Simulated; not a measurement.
# Counting the atoms in a cell of LiAlF₄

LiAlF₄, orthorhombic, space group Pmmm (No. 47), a = 3.510 Å, b = 3.675 Å and c = 6.032 Å. The picture shows the structure after relaxing cell and atoms with PBEsol.

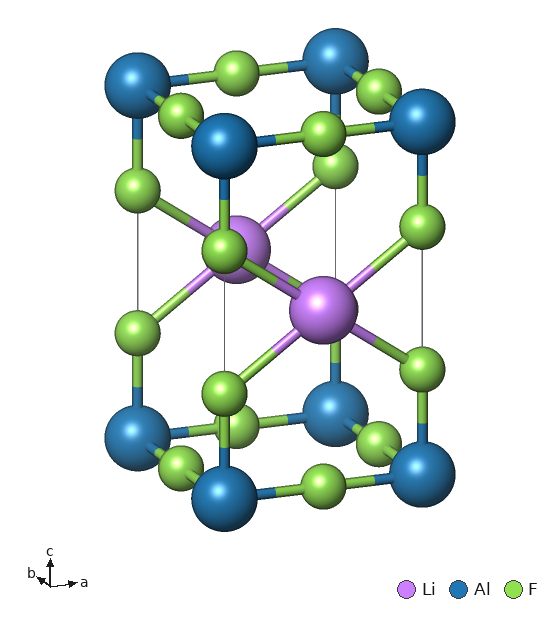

The picture shows more atoms than one cell owns: a corner is shared by eight cells, an edge by four and a face by two. That gives:

```
element        place  drawn  share of each  atoms
     Li    on a face      2            1/2      1
     Al  at a corner      8            1/8      1
      F   on an edge     16            1/4      4
```

So the cell holds 1 Li, 1 Al and 4 F, which is one formula unit of LiAlF₄.

Its volume is 77.81 Å³ and the atoms in it weigh 109.92 u, so the density is 109.92 × 1.6605 / 77.81 = 2.35 g/cm³.

This arrangement was built for the calculation; it isn't taken from a measured crystal.

Measured cost: 19 s on 8 threads of Arm Neoverse V1, shared host (cell relaxation, PBEsol, LiAlF4, 6 atoms, k-mesh 6×6×4, cutoff 420 eV).
